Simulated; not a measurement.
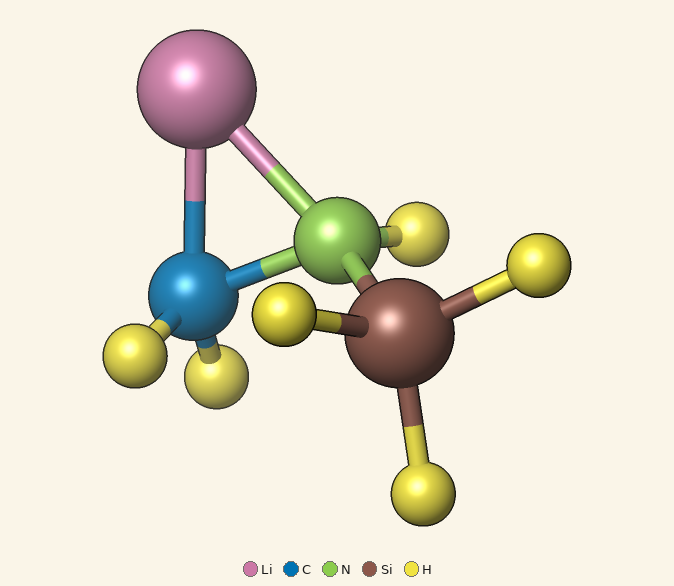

The geometry was computed by an optimisation with PBE-D4/def2-SVP. No frequency run is at hand to confirm it as a minimum. Method: RKS PBE-D4/def2-SVP.

Predict the main results.

The species is CH6LiNSi.
- dipole moment: 3.81 D
- dispersion correction: −18.3 kJ/mol

The run behind this (10 atoms in its input) needed 95 s of wall time on 2 threads of Arm Neoverse V2. The host was shared with other jobs. The program was a development build.
